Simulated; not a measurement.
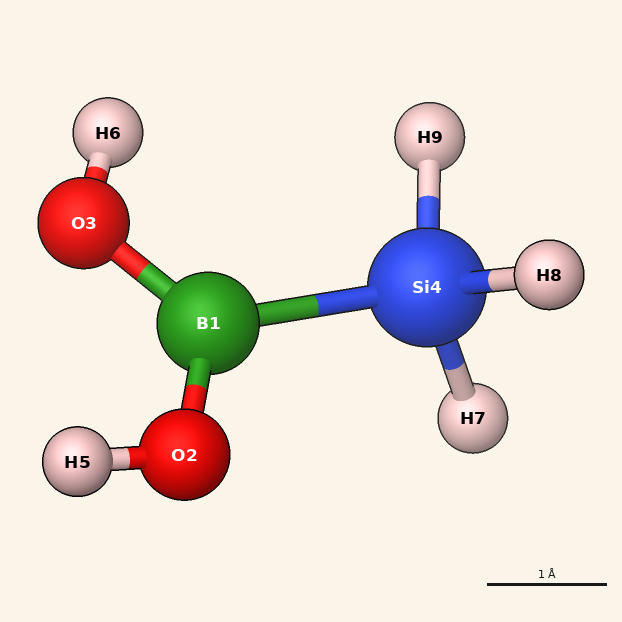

Numbered structure. Computed geometry: PBE0-D4/def2-TZVP optimisation.

**What is the geometry at O2?**

O2 has 2 neighbours (B1 at 1.36, H5 at 0.96 Å); the arrangement is bent.

**How are the neighbours of atom 1 arranged?**

B1 has 3 neighbours (O2 at 1.36, O3 at 1.37, Si4 at 2.04 Å); the arrangement is trigonal planar.

**How are the neighbours of atom 3 arranged?**

O3 has 2 neighbours (B1 at 1.37, H6 at 0.96 Å); the arrangement is bent.

**Describe the coordination of atom 4.**

Si4 has 4 neighbours (B1 at 2.04, H7 at 1.49, H8 at 1.49, H9 at 1.49 Å); the arrangement is tetrahedral.

Run time: a run of the PBE0-D4/def2-TZVP relaxation behind this (9 atoms in its input) took 12 s (wall time) on 4 threads of Arm Neoverse V1. The host was shared with other jobs. The program was a development build.
